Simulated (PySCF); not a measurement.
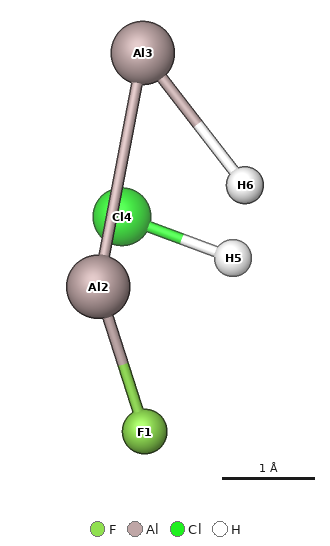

*The structure as given in the input (ball-and-stick view, seen at an oblique angle; atoms are numbered from 1 in the order of the input). Sticks mark near contacts.*

Bond lengths as drawn: Al–Al 2.64 Å, Al–F 1.70 Å, Al–H 1.83 Å and Cl–H 1.30 Å.

**Geometry relaxation of Al2H2ClF (part 1 of 2)**

The run: geometry relaxation of Al2H2ClF. Method and program: RKS PBE0-D4/def2-TZVP, density fitting (PySCF 2.14.0).

### Log
```
relax step 1: E = -28455.856504 eV, largest force component 0.5350 eV/A
relax step 2: E = -28455.869125 eV, largest force component 0.3508 eV/A
relax step 3: E = -28455.867740 eV, largest force component 0.2004 eV/A
relax step 4: E = -28455.872548 eV, largest force component 0.3315 eV/A
relax step 5: E = -28455.876035 eV, largest force component 0.0693 eV/A
relax step 6: E = -28455.876968 eV, largest force component 0.0548 eV/A
relax step 7: E = -28455.877437 eV, largest force component 0.1012 eV/A
relax step 8: E = -28455.878132 eV, largest force component 0.0783 eV/A
relax step 9: E = -28455.879182 eV, largest force component 0.0419 eV/A
relax step 10: E = -28455.880882 eV, largest force component 0.1783 eV/A
relax step 11: E = -28455.882999 eV, largest force component 0.3379 eV/A
relax step 12: E = -28455.888674 eV, largest force component 0.0659 eV/A
relax step 13: E = -28455.893766 eV, largest force component 0.4645 eV/A
relax step 14: E = -28455.892768 eV, largest force component 0.2049 eV/A
relax step 15: E = -28455.897023 eV, largest force component 0.4753 eV/A
relax step 16: E = -28455.885097 eV, largest force component 0.8399 eV/A
relax step 17: E = -28455.910306 eV, largest force component 0.2591 eV/A
relax step 18: E = -28455.910295 eV, largest force component 0.1172 eV/A
relax step 19: E = -28455.914990 eV, largest force component 0.3388 eV/A
relax step 20: E = -28455.919413 eV, largest force component 0.1837 eV/A
relax step 21: E = -28455.919784 eV, largest force component 0.1977 eV/A
relax step 22: E = -28455.923395 eV, largest force component 0.1077 eV/A
relax step 23: E = -28455.925977 eV, largest force component 0.1223 eV/A
relax step 24: E = -28455.928677 eV, largest force component 0.1144 eV/A
relax step 25: E = -28455.923409 eV, largest force component 0.2385 eV/A
relax step 26: E = -28455.930633 eV, largest force component 0.0599 eV/A
relax step 27: E = -28455.926018 eV, largest force component 0.3632 eV/A
relax step 28: E = -28455.931648 eV, largest force component 0.0203 eV/A
relax step 29: E = -28455.931997 eV, largest force component 0.0504 eV/A
relax step 30: E = -28455.932484 eV, largest force component 0.0322 eV/A
relax step 31: E = -28455.932630 eV, largest force component 0.0161 eV/A
relax step 32: E = -28455.932628 eV, largest force component 0.0146 eV/A
relax step 33: E = -28455.932633 eV, largest force component 0.0077 eV/A
```

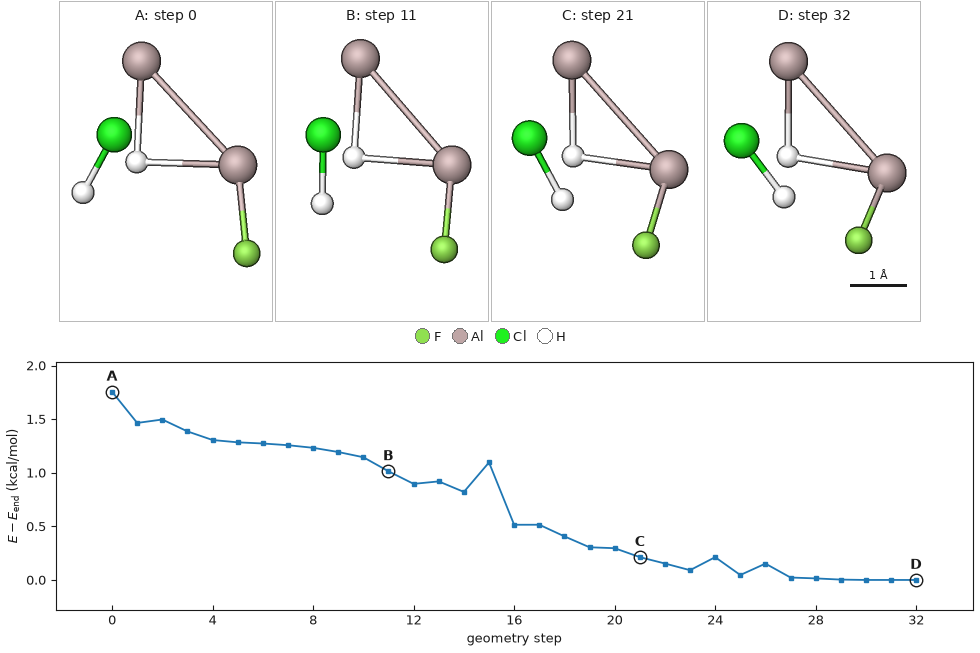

*Frames of the relaxation (ball-and-stick view, seen at a tilt) above the curves, on which the letters mark them (the first geometry is step 0 here and step 1 in the log).*

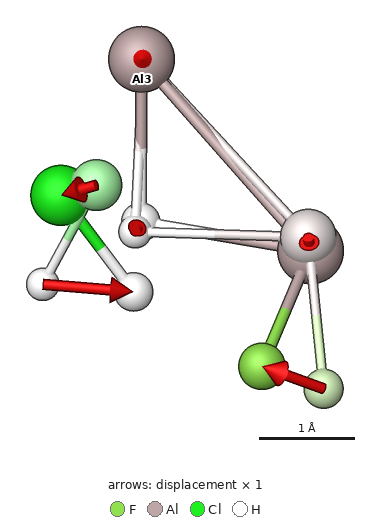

*Start (faint) and end (solid) with the displacements as red arrows, at true length (ball-and-stick view, seen at a tilt). The two geometries are laid on each other by the best rigid fit.*

The atom that moves furthest after the best rigid fit is H5 (0.96 Å). By element the largest moves are H 0.96 Å, F 0.77 Å, Cl 0.43 Å, Al 0.24 Å. Among the contacts that change: Al2–Al3 2.641 → 2.702 Å, Al3–H6 1.828 → 1.782 Å, Al2–H6 1.985 → 1.968 Å, F1–Al2 1.697 → 1.706 Å. Among the angles that change: F1–Al2–Al3 144.3° → 113.4°, F1–Al2–H6 104.0° → 94.8°, Al2–H6–Al3 87.6° → 92.1°. After 32 geometry steps the energy has fallen by 1.76 kcal/mol. The largest force component goes from 0.54 to 0.0077 eV/Å. (Atoms are counted from 1 in the order of the input.)

```
Total energy -28455.932633 eV, <S^2> 0.0000
```

### Trajectory as extended XYZ (Å, eV, eV/Å), 33 frames, from step=1 to step=33
```
6
Properties=species:S:1:pos:R:3:forces:R:3 step=1 energy=-28455.85650
F    -1.9130   -1.4122    1.1808    0.4577   0.5326  -0.1480
Al   -0.8562   -0.1212    0.8728   -0.4081  -0.5350   0.1360
Al    1.3448    0.5930   -0.4010   -0.0333  -0.0905   0.0515
Cl   -0.8108   -0.8636   -2.1956    0.1676  -0.5309   0.2035
H    -0.4591   -2.0366   -1.7517   -0.1692   0.5178  -0.1937
H     0.8362   -1.0042    0.3281   -0.0097   0.1063  -0.0501
6
Properties=species:S:1:pos:R:3:forces:R:3 step=2 energy=-28455.86913
F    -1.8751   -1.4140    1.0886   -0.0868  -0.1269   0.0394
Al   -0.8506   -0.1236    0.8821    0.1088   0.1084  -0.0377
Al    1.3681    0.6001   -0.3618    0.0292   0.1415  -0.0715
Cl   -0.8325   -0.8938   -2.1493   -0.0691   0.3508  -0.1425
H    -0.5085   -2.0507   -1.7323    0.0748  -0.3325   0.1329
H     0.8776   -0.9600    0.3004   -0.0572  -0.1424   0.0835
6
Properties=species:S:1:pos:R:3:forces:R:3 step=3 energy=-28455.86774
F    -1.8413   -1.4301    1.1667   -0.2004  -0.1900   0.0488
Al   -0.8466   -0.1318    0.9035    0.1430   0.1726  -0.0204
Al    1.3255    0.5787   -0.4090   -0.0101  -0.1133   0.0734
Cl   -0.7626   -0.8381   -2.1880   -0.0578   0.0956  -0.0856
H    -0.4777   -2.0045   -1.7463    0.0213  -0.1135   0.0509
H     0.7925   -1.0219    0.3252    0.1071   0.1524  -0.0642
6
Properties=species:S:1:pos:R:3:forces:R:3 step=4 energy=-28455.87255
F    -1.8616   -1.4479    1.1247    0.1121   0.1126  -0.0260
Al   -0.8341   -0.1472    0.8981   -0.0890  -0.1003   0.0157
Al    1.3716    0.6212   -0.3396   -0.0318  -0.0387   0.0169
Cl   -0.8129   -0.8457   -2.1948    0.1104  -0.3297   0.1548
H    -0.5412   -2.0369   -1.7655   -0.0891   0.3315  -0.1147
H     0.8826   -0.9770    0.3568   -0.0112   0.0248  -0.0421
6
Properties=species:S:1:pos:R:3:forces:R:3 step=5 energy=-28455.87604
F    -1.8446   -1.4561    1.1577    0.0494   0.0368  -0.0145
Al   -0.8389   -0.1470    0.9118   -0.0201  -0.0303   0.0076
Al    1.3314    0.6266   -0.3831    0.0060   0.0418  -0.0149
Cl   -0.8068   -0.8644   -2.1594   -0.0174   0.0664  -0.0362
H    -0.5038   -2.0255   -1.7114    0.0066  -0.0693   0.0284
H     0.8751   -0.9614    0.3016   -0.0223  -0.0431   0.0338
6
Properties=species:S:1:pos:R:3:forces:R:3 step=6 energy=-28455.87697
F    -1.8047   -1.4492    1.1507   -0.0226  -0.0164   0.0095
Al   -0.8213   -0.1260    0.9097    0.0109   0.0026   0.0025
Al    1.3482    0.6382   -0.3838    0.0001  -0.0095  -0.0034
Cl   -0.8268   -0.8762   -2.1506    0.0056   0.0548  -0.0200
H    -0.5390   -2.0381   -1.6931   -0.0013  -0.0525   0.0272
H     0.8828   -0.9511    0.3306    0.0084   0.0234  -0.0117
6
Properties=species:S:1:pos:R:3:forces:R:3 step=7 energy=-28455.87744
F    -1.7980   -1.4346    1.1714   -0.0296  -0.0399   0.0060
Al   -0.8098   -0.1173    0.9232    0.0277   0.0433  -0.0009
Al    1.3485    0.6357   -0.4001   -0.0033  -0.0071   0.0082
Cl   -0.8111   -0.8709   -2.1428    0.0274  -0.1012   0.0356
H    -0.5603   -2.0403   -1.6680   -0.0323   0.0968  -0.0342
H     0.8890   -0.9441    0.3351    0.0116   0.0112  -0.0107
6
Properties=species:S:1:pos:R:3:forces:R:3 step=8 energy=-28455.87813
F    -1.7767   -1.4440    1.1736    0.0242   0.0241  -0.0050
Al   -0.7972   -0.1132    0.9371   -0.0147  -0.0207   0.0047
Al    1.3455    0.6586   -0.4058   -0.0083  -0.0062   0.0102
Cl   -0.8186   -0.8718   -2.1214    0.0214  -0.0783   0.0217
H    -0.5852   -2.0415   -1.6405   -0.0274   0.0763  -0.0233
H     0.9102   -0.9217    0.3362    0.0054   0.0067  -0.0041
6
Properties=species:S:1:pos:R:3:forces:R:3 step=9 energy=-28455.87918
F    -1.7450   -1.4515    1.1832    0.0348   0.0310  -0.0100
Al   -0.7811   -0.1069    0.9540   -0.0183  -0.0277   0.0029
Al    1.3431    0.6845   -0.4095   -0.0076   0.0051   0.0030
Cl   -0.8270   -0.8781   -2.1031    0.0159  -0.0413   0.0132
H    -0.6363   -2.0461   -1.6026   -0.0189   0.0419  -0.0078
H     0.9381   -0.8928    0.3436   -0.0060  -0.0081   0.0023
6
Properties=species:S:1:pos:R:3:forces:R:3 step=10 energy=-28455.88088
F    -1.7083   -1.4718    1.1514    0.0458   0.0464  -0.0135
Al   -0.7663   -0.1026    0.9637   -0.0368  -0.0594   0.0076
Al    1.3438    0.7102   -0.4064    0.0042   0.0176  -0.0129
Cl   -0.8207   -0.8857   -2.0864    0.0262  -0.1721   0.0743
H    -0.7225   -2.0487   -1.5369   -0.0294   0.1783  -0.0669
H     0.9661   -0.8641    0.3538   -0.0091  -0.0132   0.0127
6
Properties=species:S:1:pos:R:3:forces:R:3 step=11 energy=-28455.88300
F    -1.6650   -1.5350    1.0816    0.0570   0.0778  -0.0181
Al   -0.7639   -0.1271    0.9607   -0.0613  -0.1096   0.0206
Al    1.3260    0.7424   -0.3981    0.0220   0.0198  -0.0293
Cl   -0.8001   -0.8935   -2.0942    0.0117  -0.3294   0.1708
H    -0.8071   -2.0331   -1.4751   -0.0176   0.3379  -0.1602
H     0.9877   -0.8436    0.3525   -0.0082   0.0034   0.0178
6
Properties=species:S:1:pos:R:3:forces:R:3 step=12 energy=-28455.88867
F    -1.6090   -1.6193    1.0045   -0.0262  -0.0086  -0.0168
Al   -0.7654   -0.1748    0.9521   -0.0261  -0.0532   0.0424
Al    1.2862    0.7786   -0.3917    0.0476  -0.0078  -0.0413
Cl   -0.7749   -0.8979   -2.1248    0.0063  -0.0220   0.0083
H    -0.8506   -1.9815   -1.4359   -0.0216   0.0244  -0.0006
H     0.9872   -0.8406    0.3257    0.0196   0.0659   0.0122
6
Properties=species:S:1:pos:R:3:forces:R:3 step=13 energy=-28455.89377
F    -1.5181   -1.7336    0.8869    0.1287   0.2557  -0.0048
Al   -0.7436   -0.2296    0.9805   -0.0997  -0.3007  -0.0099
Al    1.2354    0.8571   -0.4135   -0.0163  -0.1056   0.0324
Cl   -0.7715   -0.9209   -2.0984   -0.0688  -0.4456   0.2923
H    -0.9829   -1.9460   -1.3146    0.0617   0.4645  -0.2874
H     1.0538   -0.7733    0.3449   -0.0067   0.1322  -0.0235
6
Properties=species:S:1:pos:R:3:forces:R:3 step=14 energy=-28455.89277
F    -1.5491   -1.7095    0.8749    0.0985   0.0482   0.0459
Al   -0.7197   -0.2491    1.0188   -0.0155   0.0098  -0.0363
Al    1.2469    0.8215   -0.4531   -0.0829  -0.0911   0.1162
Cl   -0.8259   -0.9210   -2.0450    0.0775   0.1319  -0.2049
H    -1.0145   -1.9544   -1.3099   -0.0636  -0.1092   0.1559
H     1.0917   -0.7620    0.3841   -0.0130   0.0158  -0.0770
6
Properties=species:S:1:pos:R:3:forces:R:3 step=15 energy=-28455.89702
F    -1.5222   -1.7248    0.9096   -0.1863  -0.4027  -0.0846
Al   -0.7071   -0.2799    1.0201    0.1979   0.4753   0.0785
Al    1.2467    0.7742   -0.4533   -0.0234   0.0886  -0.0072
Cl   -0.8104   -0.8861   -2.1142   -0.0427  -0.2901   0.2079
H    -1.0532   -1.8752   -1.3061    0.0309   0.2650  -0.1975
H     1.0583   -0.8044    0.3215    0.0242  -0.1322   0.0002
6
Properties=species:S:1:pos:R:3:forces:R:3 step=16 energy=-28455.88510
F    -1.4166   -1.9030    0.8154    0.2570   0.7500   0.0213
Al   -0.7218   -0.3439    1.0587   -0.2673  -0.8399  -0.0763
Al    1.1879    0.8502   -0.3401    0.0484   0.1523  -0.1388
Cl   -0.8106   -0.8055   -2.1265   -0.0388  -0.1180   0.1274
H    -1.0809   -1.7609   -1.2912    0.0203   0.1046  -0.0669
H     1.0371   -0.7977    0.2490   -0.0173  -0.0485   0.1304
6
Properties=species:S:1:pos:R:3:forces:R:3 step=17 energy=-28455.91031
F    -1.4678   -1.8024    0.8018    0.0641   0.0890   0.0090
Al   -0.6771   -0.3264    1.0455   -0.0134  -0.1107  -0.0224
Al    1.2091    0.8550   -0.4220   -0.0350  -0.0724   0.0176
Cl   -0.8359   -0.8689   -2.0919   -0.0497  -0.2291   0.1411
H    -1.1192   -1.8228   -1.2513    0.0482   0.2591  -0.1537
H     1.0921   -0.7932    0.2741   -0.0156   0.0625   0.0108
```

The PBE0-D4/def2-TZVP run behind this (6 atoms in its input) took 8.9 min on 2 threads of Arm Neoverse V1. The host was shared with other jobs, which can slow a run.
